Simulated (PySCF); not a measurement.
**Excited-state calculation, with input and output: C$_{3}$H$_{3}$F$_{3}$O$_{2}$**

- system: C$_{3}$H$_{3}$F$_{3}$O$_{2}$
- method: TDDFT BHandHLYP/def2-SVPD, vertical, gas phase, core orbitals frozen in the response (PySCF 2.14.0)

The geometry comes from this level: GFN2-xTB. It belongs to a series of runs on one base structure; here: BHandHLYP/def2-SVPD; 12 states; level_shift 0.2; conv 1e-07.

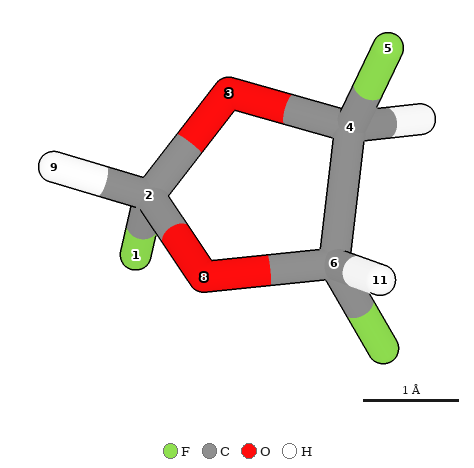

Fig. 1: The structure (stick view, seen at a tilt; atoms are numbered from 1 in the order of the input). Bond lengths as drawn: C–C 1.55 Å, C–F 1.36 to 1.37 Å, C–H 1.09 to 1.10 Å and C–O 1.37 to 1.39 Å.

**The input**
```
{"job": {"kind": "uv", "xc": "BHandHLYP", "basis": "def2-SVPD", "nstates": 12, "ntriplets": 2, "tda": false, "scf": {"level_shift": 0.2, "conv": 1e-07}}, "charge": 0, "multiplicity": 1}
F      1.570505     0.419348    -1.460551
C      1.296963    -0.262043    -0.305124
O      0.262752    -1.137557    -0.553127
C     -0.920091    -0.563563    -0.107673
F     -1.483617    -1.378269     0.827002
C     -0.472168     0.761392     0.553453
F     -0.793714     1.810503    -0.255062
O      0.897722     0.615778     0.672705
H      2.218332    -0.781329    -0.019092
H     -1.651579    -0.428489    -0.913284
H     -0.919681     0.946900     1.534789
```

The first line tells a small driver script what to run in PySCF; the rest is the geometry in Å.

Machine: 1 CPU thread, shared host.

Launched with:
```bash
OMP_NUM_THREADS=1 python <driver script> task.json out
```

**Log**
```
final grid: 106968 points
cycle   1  E = -565.1491018825  dE =  1.750e+00  |g| = 1.228e+00  |ddm| = 4.260e+00
cycle   2  E = -565.2917493753  dE = -1.426e-01  |g| = 9.874e-01  |ddm| = 2.461e+00
cycle   3  E = -565.4448593598  dE = -1.531e-01  |g| = 1.338e-01  |ddm| = 1.081e+00
cycle   4  E = -565.4486596709  dE = -3.800e-03  |g| = 2.951e-02  |ddm| = 2.148e-01
cycle   5  E = -565.4488591560  dE = -1.995e-04  |g| = 8.781e-03  |ddm| = 5.030e-02
cycle   6  E = -565.4488793522  dE = -2.020e-05  |g| = 3.179e-03  |ddm| = 1.591e-02
cycle   7  E = -565.4488823488  dE = -2.997e-06  |g| = 6.498e-04  |ddm| = 6.340e-03
cycle   8  E = -565.4488826083  dE = -2.595e-07  |g| = 2.436e-04  |ddm| = 2.067e-03
cycle   9  E = -565.4488826370  dE = -2.866e-08  |g| = 1.044e-04  |ddm| = 6.845e-04
level shift removed, Fock matrix diagonalised once more
converged SCF energy = -565.4488826370

Static polarisability (au): isotropic 42.366, principal 38.746 41.079 47.274

Singlet excitations
state   eV       nm        f      main configurations
  1  10.2499    121.0   0.02420   H->L+1 0.62
  2  10.3467    119.8   0.04423   H->L 0.81
  3  10.6986    115.9   0.01308   H-2->L 0.36, H-1->L 0.31, H-2->L+1 0.13
  4  10.7233    115.6   0.01306   H-1->L 0.35, H-2->L 0.32, H->L+2 0.23
  5  10.9656    113.1   0.01200   H-1->L+1 0.36, H->L+1 0.10, H->L+2 0.10
  6  10.9901    112.8   0.00815   H->L+5 0.30, H-1->L+2 0.11, H->L+1 0.10
  7  11.1324    111.4   0.03811   H->L+3 0.48, H->L+2 0.17, H-2->L+1 0.10
  8  11.2789    109.9   0.03941   H-2->L+1 0.33, H-1->L+1 0.16, H-2->L+2 0.14
  9  11.4383    108.4   0.02454   H->L+2 0.26, H-1->L+3 0.17, H->L+3 0.12
 10  11.4807    108.0   0.03756   H->L+4 0.24, H-1->L+2 0.16
 11  11.5635    107.2   0.07254   H-2->L+2 0.27, H-3->L 0.23, H-2->L+3 0.15
 12  11.6364    106.5   0.00028   H-1->L+2 0.26, H-3->L 0.15, H-2->L+5 0.08

Triplet excitations (Tamm-Dancoff, eV): 9.7506 10.0867
```

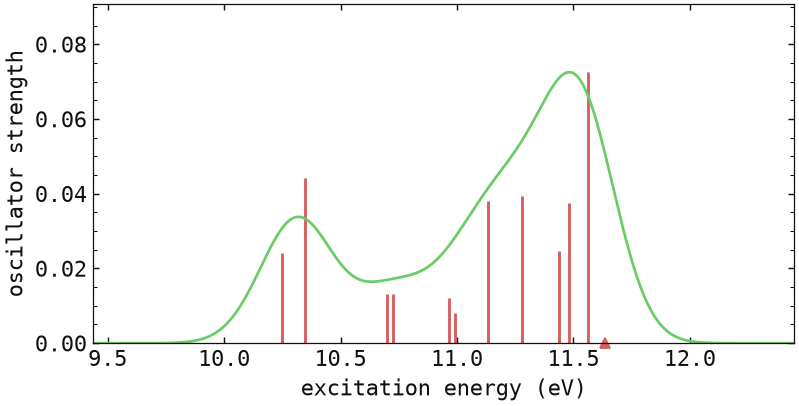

Fig. 2: Computed excitations as sticks (degenerate states added up, dark ones marked on the axis), with a Gaussian envelope of 0.35 eV full width at half maximum, scaled to the tallest. Of the 12 states the lowest lies at 10.25 eV (f = 0.024); the strongest line is at 11.56 eV, or 107 nm (f = 0.073).

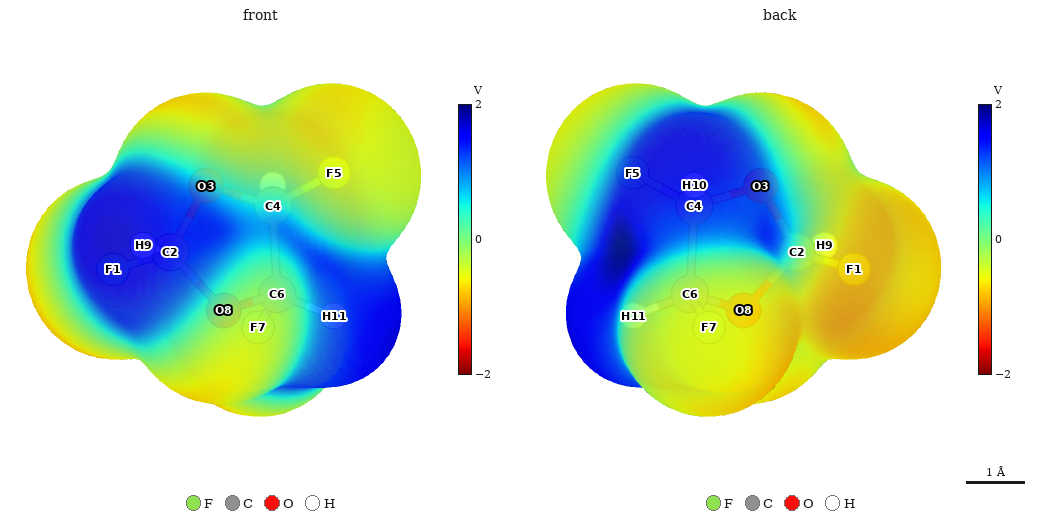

Fig. 3: The molecular electrostatic potential painted on the density surface at 0.002 e/bohr³, seen at a tilt and from behind; the colour scale runs from red (negative) to blue (positive). A positive charge is drawn to the negative regions and a negative charge to the positive ones. Its dipole moment is 1.20 D.

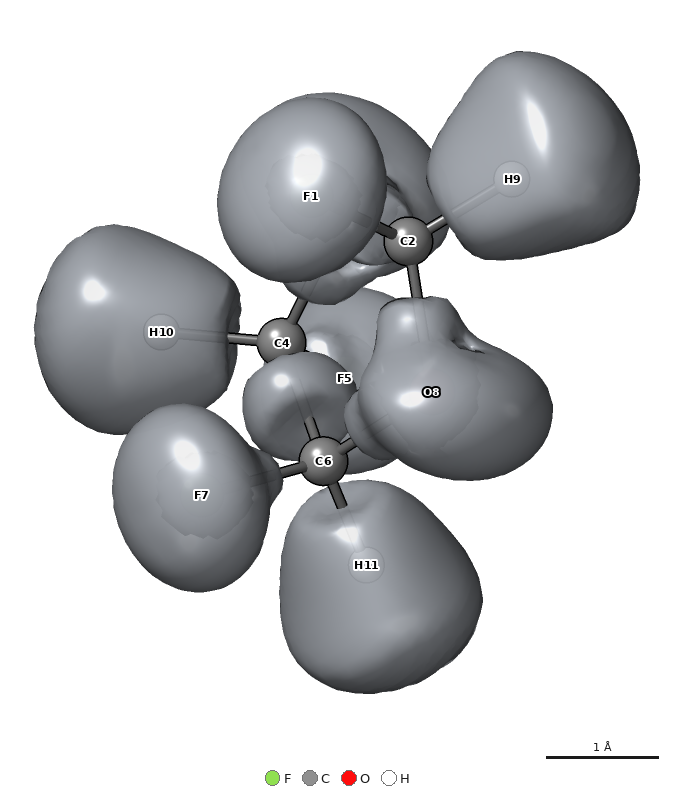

Fig. 4: Isosurface of the ELF at 0.75 (grey), seen at an oblique angle. Core shells and regions of very low density are left out. Values along the shortest contacts: C–O (1.37 Å): the ELF peaks at about 0.90 between the atoms (a shared but strongly polarised pair).

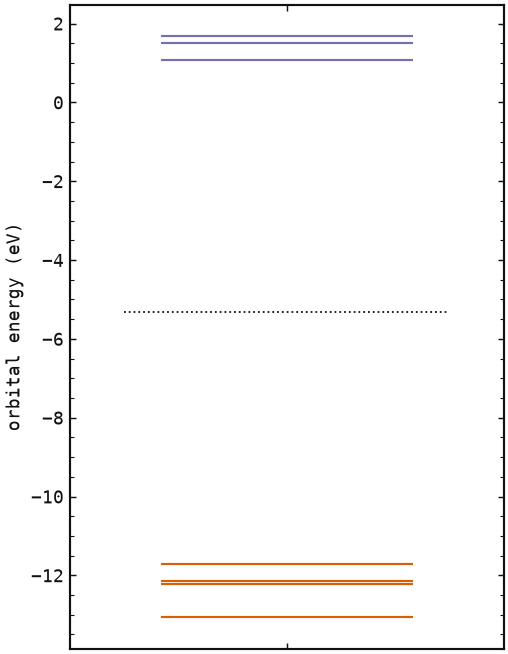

Fig. 5: Orbital energies near the frontier; the dotted line parts filled from empty levels, and levels within 0.02 eV of each other stand side by side. Highest filled −11.72 eV, lowest empty 1.08 eV, 12.80 eV apart.

**Results in brief**

| quantity | value |
| --- | --- |
| outcome | converged |
| total energy | −565.448883 hartree |
| HOMO | −11.72 eV |
| LUMO | 1.08 eV |
| dipole moment | 1.20 D |
| mean polarisability | 42.37 a.u. |
| lowest singlet excitation | 10.25 eV |
| wall time | 52 s |
| peak memory | 0.85 GiB |

**Remarks**

Settings chosen away from the usual ones: BHandHLYP/def2-SVPD; 12 states; level_shift 0.2; conv 1e-07.

Hardware used: one thread of Arm Neoverse V1. The machine was shared with other jobs.
